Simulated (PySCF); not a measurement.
## Electronic structure of C5H2ClN (SMILES C=C1C(Cl)=C1C#N) in real space

The calculation's input:

```
{"job": {"kind": "nmr", "xc": "PBE0", "basis": "pcSseg-1", "pop": false}, "charge": 0, "multiplicity": 1}
C     -1.179400    -1.522700    -0.513800
C     -0.541700    -0.379700    -0.256700
C     -0.296600     1.018000    -0.099100
Cl    -0.952500     2.541500    -0.396000
C      0.451900     0.254900     0.665500
C      1.616700     0.069500     1.360000
N      2.557900    -0.142500     1.984500
H     -2.096900    -1.518900    -1.085200
H     -0.899000    -2.454400    -0.089400
```

Run with:

```sh
OMP_NUM_THREADS=1 python probes_run.py task.json out
```

Geometry: GFN2-xTB, MD frame at 250 fs, 200 K.

Computed with PySCF 2.14.0, PBE0/pcSseg-1, SCF density, gas phase, non-relativistic.

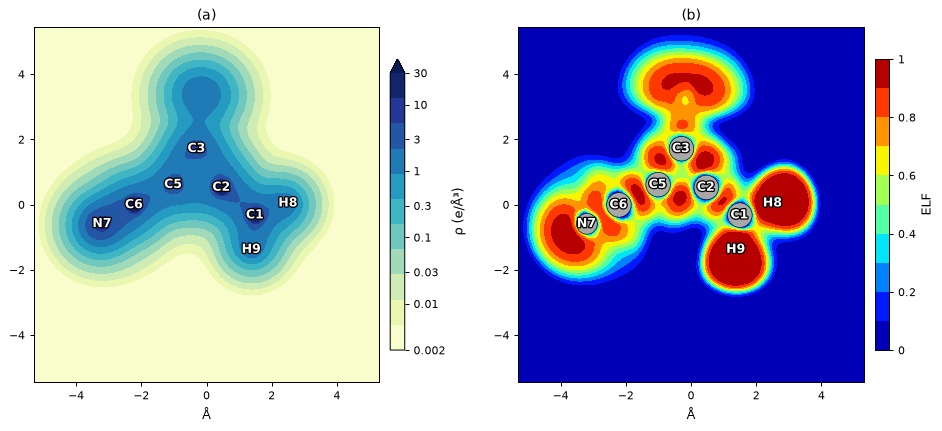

Figure 1. (a) total electron density; (b) electron localisation function on the plane of atoms C2, C1 and H9. Grey discs cover the atomic cores in the ELF map.

Describe what can be read from this map.

The section cuts through C, N and H sites.
C–N (1.15 Å): ρ is about 3.5 e/Å³ halfway; the ELF peaks at about 0.85 between the atoms; a multiple bond.
C–C (1.31 Å): ρ is about 2.2 e/Å³ halfway; the ELF peaks at about 0.85 between the atoms: a short, multiple covalent bond.
C–H (1.06 Å): ρ is about 2.1 e/Å³ halfway; the ELF climbs to about 1 towards the hydrogen, as it does in any bond to H: an ordinary covalent bond to hydrogen.
C–C (1.37 Å): ρ is about 2.1 e/Å³ halfway; the ELF peaks at about 0.95 between the atoms, as expected for localised, covalent bonding.
C–C (1.43 Å): the density is about 1.8 e/Å³ at the midpoint; the ELF peaks at about 0.85 between the atoms: localised, covalent bonding.
The ELF also peaks beside N7 and Cl4, away from the bonds: lone-pair regions.

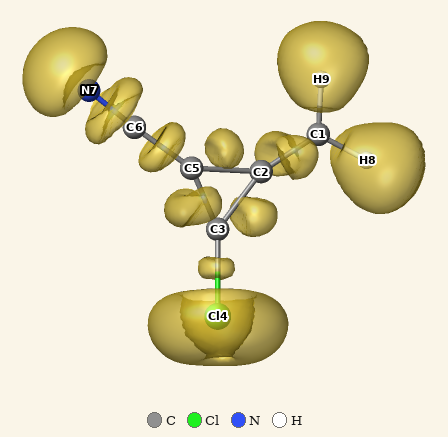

Figure 2. Isosurface of the ELF at 0.8 (yellow), seen at a tilt. Core shells and regions of very low density are left out.

Identify the bonds, lone pairs and shells in this picture.

The ELF exceeds this value in five regions between bonded C–C atoms (shared pairs), one region between bonded C–Cl atoms (shared pairs), one region between bonded C–N atoms (shared pairs), two regions around hydrogen nuclei, one ring or bowl of non-bonding electrons around Cl and one lobe on N, pointing away from the bonds (lone pairs).

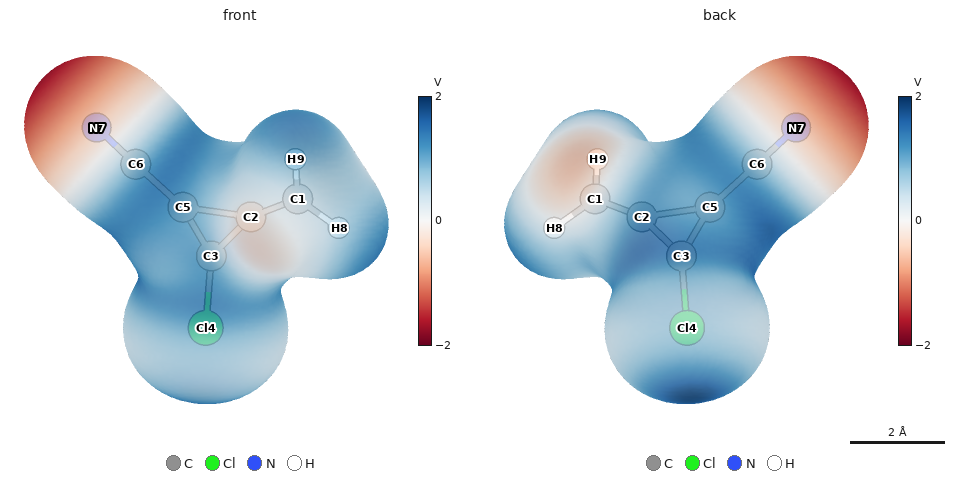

Figure 3. The molecular electrostatic potential painted on the density surface at 0.004 e/bohr³, seen from the front and from behind; the colour scale runs from red (negative) to blue (positive).

Which sites attract a positive test charge, and which a negative one?

A positive charge is drawn to the negative regions and a negative charge to the positive ones. The most negative region (about −1.7 V, or −39 kcal/mol for a unit charge) lies over N7, the most positive (about +1.8 V, or +42 kcal/mol for a unit charge) over Cl4. Cl4 shows a σ-hole: about +1.8 V, or +42 kcal/mol for a unit charge at the tip opposite its bond, against about +0.5 V, or +12 kcal/mol for a unit charge on its flanks. N7 is a likely acceptor of a hydrogen bond.

Cost: the PBE0/pcSseg-1 NMR shielding run behind this (9 atoms in its input) took 13 s on one thread of Arm Neoverse V2, with a peak memory of 0.64 GiB. The host was shared, so the time is rough.
